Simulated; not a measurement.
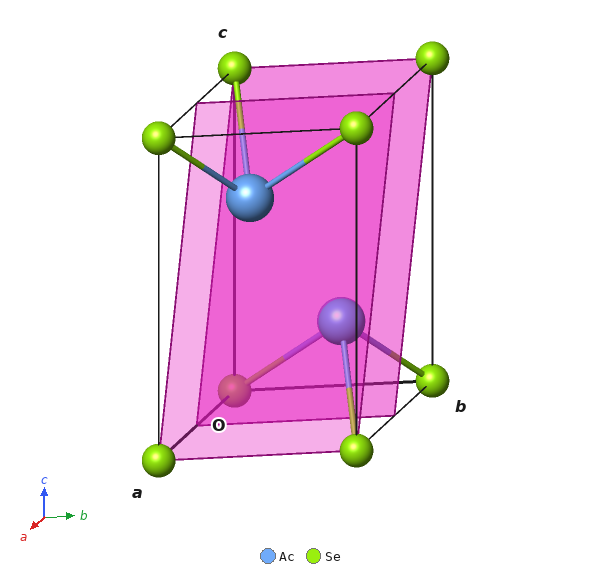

Crystal: Ac2Se, coordinates from a relaxation at fixed volume with DFT LDA, scalar-relativistic, plane waves, PAW; the starting structure was generated, so it need not be a known form of this composition. Every member of one family of equally spaced planes, hx + ky + lz = a whole number, that cuts the unit cell is shaded (one member passes through the origin O, touching the cell only at an edge or corner). Symmetry computed with spglib at a tolerance of 0.002 Å; standard conventional cell.

a = 4.162 Å, b = 4.162 Å, c = 7.261 Å, α = 90.00°, β = 90.00°, γ = 120.00°.

> What are the Miller indices?

(2 0 1), in four indices (2 0 −2 1); the opposite sign names the same planes. The member next to the origin meets the axes a at 1/2, b never, c at 1.

> What is the spacing?

d = 1.749 Å.

> Which atoms of the cell lie in these planes (within 0.03 Å)?

The Se atom.

The LDA fixed-volume relaxation behind this (3 atoms in its input) needed 17 s of wall time on 4 threads (processor not recorded). The program was a development build.
